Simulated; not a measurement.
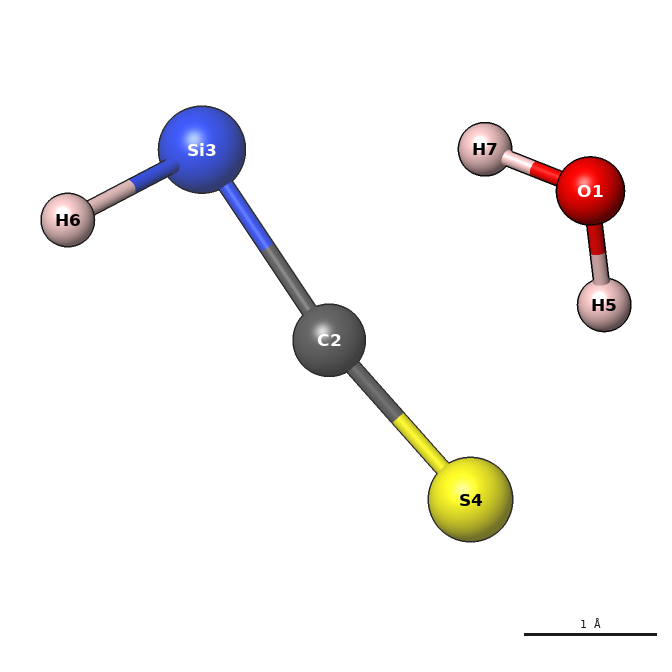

Charge −1, singlet. Computed geometry: PBE-D4/def2-SVPD optimisation. No frequency run is at hand to confirm it as a minimum.

Which hydrogen bonds does the structure hold? Count O, N, F, S and Cl donors.

| D–H···A | D–H (Å) | H···A (Å) | angle (°) | kind |
| --- | --- | --- | --- | --- |
| O1–H5···S4 | 0.98 | 2.57 | 142 | intermolecular |

Run time: the calculation behind this (7 atoms in its input) took 96 s on 2 threads of Arm Neoverse V2. The host was shared, and the program was a development build.
